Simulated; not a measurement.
## Electronic structure of C₂H₉Cl₂NSi₃ in real space

```yaml
atoms:
  - { symbol: Si, position_ang: [-1.1724, -0.2690, -1.4734] }
  - { symbol: Cl, position_ang: [-0.5423, -0.5739, 0.5117] }
  - { symbol: Cl, position_ang: [-0.6022, -1.9771, -2.5816] }
  - { symbol: Si, position_ang: [-3.5329, -0.2067, -1.3608] }
  - { symbol: Si, position_ang: [0.0959, 1.5735, -2.2380] }
  - { symbol: H, position_ang: [-3.9831, 1.1991, -1.1490] }
  - { symbol: H, position_ang: [-4.1692, -0.7716, -2.5810] }
  - { symbol: H, position_ang: [-3.9329, -1.0293, -0.1809] }
  - { symbol: H, position_ang: [-0.6421, 2.8373, -1.9510] }
  - { symbol: H, position_ang: [1.3747, 1.5706, -1.4677] }
  - { symbol: H, position_ang: [0.4066, 1.4790, -3.6897] }
  - { symbol: N, position_ang: [-2.4281, 0.8718, -4.3386] }
  - { symbol: C, position_ang: [-2.2418, 0.0920, -5.1748] }
  - { symbol: C, position_ang: [-1.9859, -0.9161, -6.1952] }
  - { symbol: H, position_ang: [-1.3573, -0.5005, -6.9969] }
  - { symbol: H, position_ang: [-2.9319, -1.2705, -6.6313] }
  - { symbol: H, position_ang: [-1.4623, -1.7673, -5.7333] }
```

At this geometry the atoms fall into two loosely joined parts.

All numbers below come from DFT B3LYP, Gaussian basis def2-SVP.

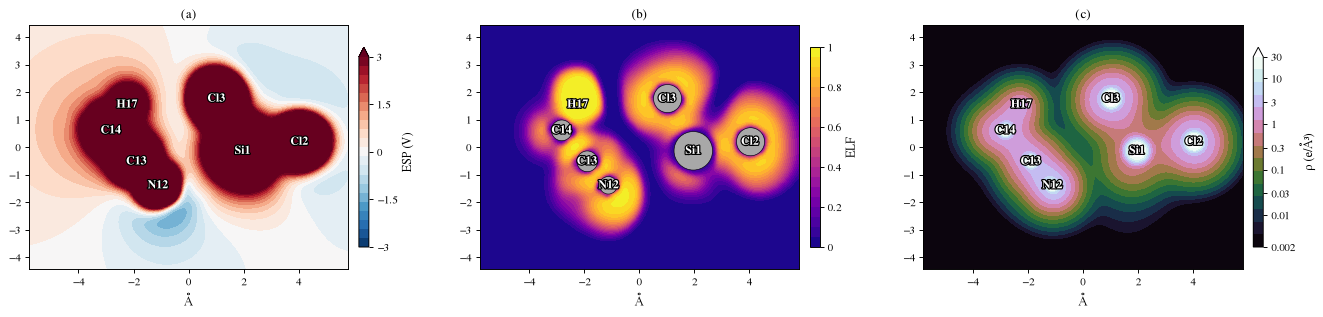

Figure 1. (a) molecular electrostatic potential; (b) electron localisation function; (c) electron density on the plane of atoms C13, C14 and H17. Grey discs cover the atomic cores in the ELF map.

**Read the bonding off the picture.**

- The section cuts through Si, Cl, N, C and H sites.
- C–N (1.16 Å): ρ is about 3.5 e/Å³ halfway; the ELF peaks at about 0.85 between the atoms: a short, multiple covalent bond.
- C–C (1.46 Å): the density is about 1.8 e/Å³ at the midpoint; the ELF peaks at about 0.95 between the atoms (localised, covalent bonding).
- Si–Cl (2.10 Å): ρ is about 0.79 e/Å³ halfway; the ELF peaks at about 0.85 between the atoms (a shared but strongly polarised pair).
- C–H (1.10 Å): the density is about 1.9 e/Å³ at the midpoint; the ELF climbs to about 1 towards the hydrogen, as it does in any bond to H; a covalent bond by its length.
- The ELF also peaks beside N12, Cl2 and Cl3, away from the bonds: lone-pair regions.
- In this plane, outside the dense part of the molecule, the potential is most negative (−1.6 V) near N12.

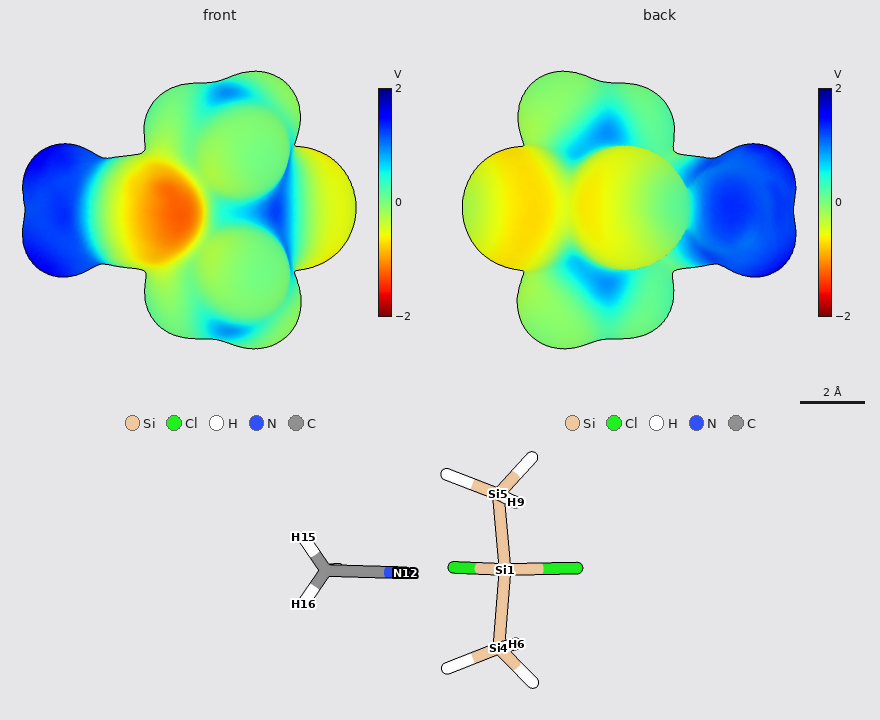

Figure 2. The molecular electrostatic potential painted on the density surface at 0.002 e/bohr³, seen from the front and from behind; red is negative and blue positive. The bare structure is drawn below in the same view.

**Which sites attract a positive test charge, and which a negative one?**

A positive charge is drawn to the negative regions and a negative charge to the positive ones. The most negative region (about −1.2 V, or −28 kcal/mol for a unit charge) lies over N12, the most positive (about +1.5 V, or +35 kcal/mol for a unit charge) over H15 and H16. N12 is a likely acceptor of a hydrogen bond.

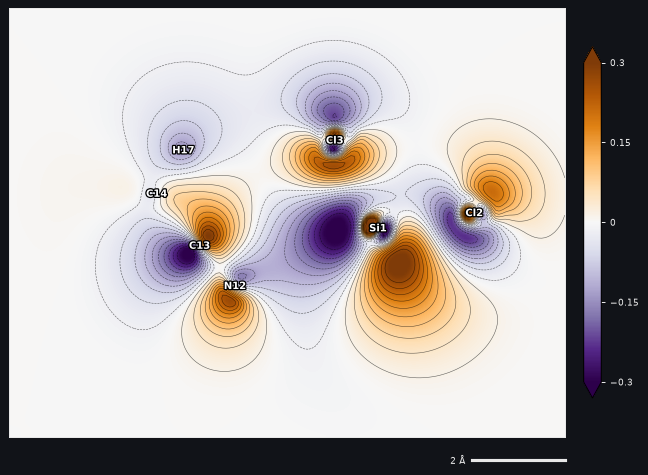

Figure 3. The LUMO on the plane of atoms C13, C14 and H17 (values in Å⁻³ᐟ²; the overall sign is arbitrary).

**Where does this orbital lie, and at what energy?**

It lies mainly on Si1 (about 30 %), Si4 (about 15 %), Si5 (about 15 %), Cl3 (about 10 %), Cl2 (about 10 %) and C13 (about 5 %). Its energy is −0.65 eV.

Time and hardware: the B3LYP relaxation behind this (17 atoms in its input) took 6.5 min (wall time) on 4 threads of Intel Xeon Platinum 8259CL (Skylake/Cascade Lake), with a peak memory of 0.68 GiB. Command: `dft run input.yaml --threads 4 --pin off --max-ram 10240MiB --backend cpu --events-out ev --progress --plain --runs-dir out`. The host was shared, and the program was a development build.
